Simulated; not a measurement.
# BP: how the settings move a single-point run

Aim: see which settings change the result for BP, by how much, and at what cost. The cell is built on a prototype (rocksalt) and needn't be the phase found in nature.

Computed with an electronic-structure code (reference: DFT, HSE06, plane waves, PAW, unless a step's input says otherwise).

5 further runs of the same task are left out: 5 that didn't finish.

## 1. The structure to begin with

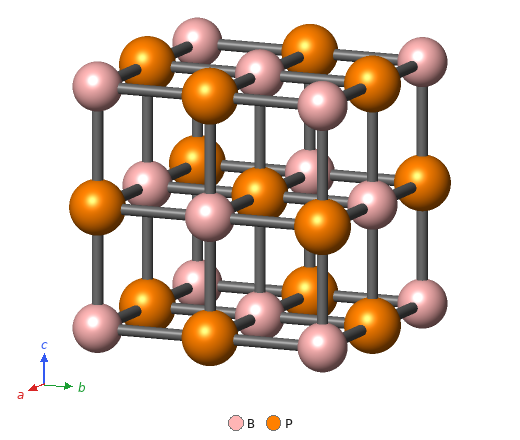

The starting structure, seen slightly off an axis (boron pink, phosphorus orange). Atoms on the faces are drawn again on the opposite ones. The cell drawn here is the conventional one.

As a file:

```cif
data_structure
_symmetry_space_group_name_H-M 'P 1'
_symmetry_Int_Tables_number 1
_cell_length_a 3.0482
_cell_length_b 3.0482
_cell_length_c 3.0482
_cell_angle_alpha 60.000
_cell_angle_beta 60.000
_cell_angle_gamma 60.000
_cell_volume 20.03
loop_
_atom_site_label
_atom_site_type_symbol
_atom_site_fract_x
_atom_site_fract_y
_atom_site_fract_z
_atom_site_occupancy
B1 B 0.00000 0.00000 0.00000 1
P1 P 0.50000 0.50000 0.50000 1
```

## 2. The reference run

Contents of input.yaml:

```yaml
crystal:
  lattice:
    - [0.0, 2.1554244777, 2.1554244777]
    - [2.1554244777, 0.0, 2.1554244777]
    - [2.1554244777, 2.1554244777, 0.0]
  atoms:
    - { symbol: B, position: [0.0, 0.0, 0.0] }
    - { symbol: P, position: [0.5, 0.5, 0.5] }
kpoints:
  mp_grid: { grid: [4, 4, 4] }
hamiltonian:
  xc: hse06
scf:
  occupations: { method: fermi_dirac, width: 0.02 }
  n_extra_bands: 4
output:
  forces: true
  stress: true
  eigenvalues: true
```

Command:

```console
$ dft run input.yaml --threads 4 --pin off --max-ram 3686MiB --backend cpu --events-out ev --progress --plain --runs-dir out
```

Standard output (excerpt; [...] marks lines left out):

```text
Warning: output.stress: scf.convergence.dr2_threshold = 1e-7 eV (the SCF's general default) is looser than the 2e-10 eV advised for a printed stress (1e-10 eV for each atom of the cell: 2). What an SCF threshold leaves in a stress goes as its square root, and in the free energy as the [...]
Warning: output.stress: scf.exx.energy_threshold = 1e-6 eV is looser than the 2e-8 eV advised for a stress under a hybrid functional (1e-8 eV for each atom of the cell: 2). Every SCF of the exchange loop can meet its threshold on dr2 while the loop round them stops early: no threshold on [...]
Warning: RAYON_NUM_THREADS=4 ignored (pool sized by the plan → 4); use --threads N
scf.n_extra_bands = 4 over 4 filled bands (N_el = 8.0): the run solves 8 bands
[...]
Pseudopotentials: kind: paw
Pseudopotential: B, paw, valence charge 3, recommended cutoff 420 eV (normal), B.paw
Pseudopotential: P, paw, valence charge 5, recommended cutoff 420 eV (normal), P.paw
Functional definition: HSE06
[...]
Crystal: 2 atoms, lattice volume = 20.028 Å³
Basis set: ecut = 420 eV, 387 PW (Γ), exchange–correlation on 48×48×48 points (8 copies of the dense FFT grid, shifted against one another)
Bands: 8, of which v1, the nominal top of the filled ones, is band 4 counted from 1 (3 counted from 0)
Symmetry: 48 space group operations
Space group: Fm-3m (ITA 225), of the structure as read, at distance tolerance 2.7e-5 Å
k-points: 8 of 64
[...]
SCF iter   1: F=—  HF=-909.841934 eV  |F-HF|=—  |Δ(HF+E_count)|=         —  Δρ=3.20e-3  dr2=2.05e-3  ethr=1.77e-3  ⟨swp⟩=6.8  Hψ=296  notcnv=0
[...]
Frozen-core exchange: fock
[...]
hybrid outer 1: dexx = +9.365e-3 eV, tail = 1.02e-2 eV
[...]
Frozen-core exchange: fock
[...]
SCF 3 stopped early in 2 iterations: F = -910.133185 eV  dr2 = 2.38e-4
hybrid outer 2: dexx = +2.737e-3 eV, tail = 3.20e-3 eV, Δε = 1.00e-1 eV (about 2.71e-2 eV left of the loop's levels)
[...]
Frozen-core exchange: fock
[...]
SCF iter   6: F=-910.136093 eV  HF=-910.136093 eV  |F-HF|=7.30e-11  |Δ(HF+E_count)|=   1.01e-8  Δρ=5.84e-7  dr2=5.73e-9  ethr=2.03e-11  ⟨swp⟩=3.1  Hψ=131  notcnv=0
[...]
hybrid outer 3: dexx = +2.374e-5 eV, tail = 1.36e-8 eV, Δε = 9.67e-2 eV (about 8.83e-4 eV left of the loop's levels)
hybrid SCF converged: 3 outer / 13 inner (+6 warm-up), last move |dexx| = 2.37e-5 eV, tail = 1.36e-8 eV
Stability not checked: this state was not tested for a lower state beside it, because the functional holds exact exchange (a hybrid, or Hartree-Fock), whose exchange loop this test does not read (fock_operator; see scf.lower_state_search)
Free energy (F): -910.136093 eV
Frozen-core exchange: fock
[...]
E sigma→0 (E₀):  -910.135268 eV
Entropy (-TS):   -0.001649 eV (-0.824 meV/atom)
Fermi energy:    11.711376 eV
[...]
--- Forces (eV/Å), atoms counted from 1 ---
  atom   1  B     -0.00000000     0.00000000    -0.00000000
  atom   2  P      0.00000000     0.00000000     0.00000000
[...]
--- Stress (GPa, compression-positive) ---
       -2.873303      -0.000000      -0.000000
       -0.000000      -2.873303      -0.000000
        0.000000       0.000000      -2.873303
  P = ⅓ Tr σ = -2.8733 GPa (-28.733 kbar)
--- Band table (eV; the first three rows and the last of 8) ---
  k-point 0: bands = ["-7.1486", "11.6926", "11.6926", "11.6926", "19.4523", "20.4494", "20.4494", "20.4494"]
[...]
```

It took 2.7 s on 4 threads of an Arm CPU, shared host; peak memory 0.38 GiB.

## 3. Variant: mp_grid.grid [8, 8, 8], xc pbe, accuracy low

Changes to input.yaml since step 2:

```diff
@@ -9,5 +9,5 @@
 kpoints:
-  mp_grid: { grid: [4, 4, 4] }
+  mp_grid: { grid: [8, 8, 8] }
 hamiltonian:
-  xc: hse06
+  xc: pbe
 scf:
@@ -19 +19,2 @@
   eigenvalues: true
+accuracy: low
```

Command:

```console
$ dft run input.yaml --threads 4 --pin off --max-ram 3686MiB --backend cpu --events-out ev --progress --plain --runs-dir out
```

Standard output (excerpt; [...] marks lines left out):

```text
Warning: RAYON_NUM_THREADS=4 ignored (pool sized by the plan → 4); use --threads N
scf.n_extra_bands = 4 over 4 filled bands (N_el = 8.0): the run solves 8 bands
[...]
[... 3 set-up lines as earlier in the session ...]
Functional definition: PBE
[...]
Crystal: 2 atoms, lattice volume = 20.028 Å³
Basis set: ecut = 420 eV, 387 PW (Γ), exchange–correlation on 48×48×48 points (8 copies of the dense FFT grid, shifted against one another)
Bands: 8, of which v1, the nominal top of the filled ones, is band 4 counted from 1 (3 counted from 0)
[... 2 set-up lines as earlier in the session ...]
k-points: 29 of 512
[...]
SCF iter   1: F=—  HF=-910.286320 eV  |F-HF|=—  |Δ(HF+E_count)|=         —  Δρ=1.91e-3  dr2=3.75e-4  ethr=1.77e-3  ⟨swp⟩=6.0  Hψ=1932  notcnv=0
[...]
SCF iter   6: F=-910.286553 eV  HF=-910.286553 eV  |F-HF|=2.33e-8  |Δ(HF+E_count)|=   5.47e-7  Δρ=1.05e-5  dr2=2.98e-8  ethr=1.25e-9  ⟨swp⟩=3.1  Hψ=861  notcnv=0
[...]
SCF converged after 6 iterations
Free energy (F): -910.286553 eV
[...]
E sigma→0 (E₀):  -910.284805 eV
Entropy (-TS):   -0.003497 eV (-1.748 meV/atom)
Fermi energy:    11.830301 eV
[...]
--- Forces (eV/Å), atoms counted from 1 ---
  atom   1  B     -0.00000000     0.00000000    -0.00000000
  atom   2  P      0.00000000    -0.00000000     0.00000000
[...]
--- Stress (GPa, compression-positive) ---
       -0.173071      -0.000000       0.000000
       -0.000000      -0.173071      -0.000000
        0.000000       0.000000      -0.173071
  P = ⅓ Tr σ = -0.1731 GPa (-1.731 kbar)
--- Band table (eV; the first three rows and the last of 29) ---
  k-point 0: bands = ["-5.0462", "11.9378", "11.9378", "11.9378", "18.5340", "19.7883", "19.7883", "19.7883"]
[...]
```

It took 0.41 s on 4 threads of an Arm CPU, shared host; peak memory 0.25 GiB.

A change of functional puts the total energy on another scale; the pressure goes from -2.9 to -0.2 GPa. The k-point mesh and accuracy level changed too. Cost: 6 SCF cycles against 19, 0.41 s against 2.7 s.

## 4. Variant: exchange pbe, correlation pbe, coeff 0.05, omega 0.5

Changes to input.yaml since step 2:

```diff
@@ -11,3 +11,3 @@
 hamiltonian:
-  xc: hse06
+  xc: { exchange: pbe, correlation: pbe, exx: { coeff: 0.05, omega: 0.5 } }
 scf:
```

Command:

```console
$ dft run input.yaml --threads 4 --pin off --max-ram 3686MiB --backend cpu --events-out ev --progress --plain --runs-dir out
```

Standard output (excerpt; [...] marks lines left out):

```text
Warning: output.stress: scf.convergence.dr2_threshold = 1e-7 eV (the SCF's general default) is looser than the 2e-10 eV advised for a printed stress (1e-10 eV for each atom of the cell: 2). What an SCF threshold leaves in a stress goes as its square root, and in the free energy as the [...]
Warning: output.stress: scf.exx.energy_threshold = 1e-6 eV is looser than the 2e-8 eV advised for a stress under a hybrid functional (1e-8 eV for each atom of the cell: 2). Every SCF of the exchange loop can meet its threshold on dr2 while the loop round them stops early: no threshold on [...]
Warning: RAYON_NUM_THREADS=4 ignored (pool sized by the plan → 4); use --threads N
scf.n_extra_bands = 4 over 4 filled bands (N_el = 8.0): the run solves 8 bands
[...]
[... 3 set-up lines as earlier in the session ...]
Functional definition: unnamed
[...]
Crystal: 2 atoms, lattice volume = 20.028 Å³
Basis set: ecut = 420 eV, 387 PW (Γ), exchange–correlation on 48×48×48 points (8 copies of the dense FFT grid, shifted against one another)
[...]
Frozen-core exchange: fock
[...]
SCF iter   2: F=-909.901343 eV  HF=-909.901343 eV  |F-HF|=4.26e-9  |Δ(HF+E_count)|=   3.57e-9  Δρ=1.04e-5  dr2=1.17e-8  ethr=6.71e-10  ⟨swp⟩=2.0  Hψ=97  notcnv=0
[...]
hybrid outer 2: dexx = +7.453e-10 eV, tail = 2.45e-8 eV, Δε = 1.28e-4 eV (about 1.11e-4 eV left of the loop's levels)
hybrid SCF converged: 2 outer / 6 inner (+6 warm-up), last move |dexx| = 7.45e-10 eV, tail = 2.45e-8 eV
Stability not checked: this state was not tested for a lower state beside it, because the functional holds exact exchange (a hybrid, or Hartree-Fock), whose exchange loop this test does not read (fock_operator; see scf.lower_state_search)
Free energy (F): -909.901343 eV
Frozen-core exchange: fock
[...]
E sigma→0 (E₀):  -909.894375 eV
Entropy (-TS):   -0.013935 eV (-6.968 meV/atom)
Fermi energy:    11.818918 eV
[...]
--- Forces (eV/Å), atoms counted from 1 ---
  atom   1  B     -0.00000000    -0.00000000    -0.00000000
  atom   2  P      0.00000000    -0.00000000    -0.00000000
[...]
--- Stress (GPa, compression-positive) ---
        1.995298      -0.000000      -0.000000
       -0.000000       1.995298      -0.000000
       -0.000000       0.000000       1.995298
  P = ⅓ Tr σ = 1.9953 GPa (19.953 kbar)
--- Band table (eV; the first three rows and the last of 8) ---
  k-point 0: bands = ["-5.3211", "11.9600", "11.9600", "11.9600", "18.6688", "19.8661", "19.8661", "19.8661"]
[...]
```

Run time: 2.4 s. Hardware: 4 threads of an Arm CPU, shared host; peak memory 0.38 GiB.

After a change of functional the difference of the totals has no physical meaning; the pressure goes from -2.9 to 2.0 GPa. At this fixed cell a higher pressure means that this functional prefers a larger volume than the reference.

## 5. Changed: xc wpbeh

Changes to input.yaml since step 2:

```diff
@@ -11,3 +11,3 @@
 hamiltonian:
-  xc: hse06
+  xc: wpbeh
 scf:
```

Command:

```console
$ dft run input.yaml --threads 4 --pin off --max-ram 3686MiB --backend cpu --events-out ev --progress --plain --runs-dir out
```

Standard output (excerpt; [...] marks lines left out):

```text
Warning: output.stress: scf.convergence.dr2_threshold = 1e-7 eV (the SCF's general default) is looser than the 2e-10 eV advised for a printed stress (1e-10 eV for each atom of the cell: 2). What an SCF threshold leaves in a stress goes as its square root, and in the free energy as the [...]
Warning: output.stress: scf.exx.energy_threshold = 1e-6 eV is looser than the 2e-8 eV advised for a stress under a hybrid functional (1e-8 eV for each atom of the cell: 2). Every SCF of the exchange loop can meet its threshold on dr2 while the loop round them stops early: no threshold on [...]
Warning: RAYON_NUM_THREADS=4 ignored (pool sized by the plan → 4); use --threads N
scf.n_extra_bands = 4 over 4 filled bands (N_el = 8.0): the run solves 8 bands
[...]
[... 3 set-up lines as earlier in the session ...]
Functional definition: wPBEh
[...]
Crystal: 2 atoms, lattice volume = 20.028 Å³
Basis set: ecut = 420 eV, 387 PW (Γ), exchange–correlation on 48×48×48 points (8 copies of the dense FFT grid, shifted against one another)
[...]
Frozen-core exchange: fock
[...]
SCF iter   6: F=-910.796488 eV  HF=-910.796488 eV  |F-HF|=8.53e-12  |Δ(HF+E_count)|=   4.37e-9  Δρ=2.16e-7  dr2=4.91e-9  ethr=3.37e-12  ⟨swp⟩=4.0  Hψ=148  notcnv=0
[...]
hybrid outer 3: dexx = +1.760e-5 eV, tail = 1.12e-8 eV, Δε = 7.04e-2 eV (about 6.36e-4 eV left of the loop's levels)
hybrid SCF converged: 3 outer / 13 inner (+6 warm-up), last move |dexx| = 1.76e-5 eV, tail = 1.12e-8 eV
Stability not checked: this state was not tested for a lower state beside it, because the functional holds exact exchange (a hybrid, or Hartree-Fock), whose exchange loop this test does not read (fock_operator; see scf.lower_state_search)
Free energy (F): -910.796488 eV
Frozen-core exchange: fock
[...]
E sigma→0 (E₀):  -910.795648 eV
Entropy (-TS):   -0.001681 eV (-0.840 meV/atom)
Fermi energy:    11.715640 eV
[...]
--- Forces (eV/Å), atoms counted from 1 ---
  atom   1  B     -0.00000000     0.00000000    -0.00000000
  atom   2  P      0.00000000    -0.00000000     0.00000000
[...]
--- Stress (GPa, compression-positive) ---
       -2.695240      -0.000000      -0.000000
        0.000000      -2.695240      -0.000000
        0.000000       0.000000      -2.695240
  P = ⅓ Tr σ = -2.6952 GPa (-26.952 kbar)
--- Band table (eV; the first three rows and the last of 8) ---
  k-point 0: bands = ["-7.1302", "11.6964", "11.6964", "11.6964", "19.4487", "20.4626", "20.4626", "20.4626"]
[...]
```

It took 2.7 s on 4 threads of an Arm CPU, shared host; peak memory 0.38 GiB.

Total energies don't compare across a change of functional; pressure, gap, moments and forces, where computed, barely move.

[end of part 1 of 2]
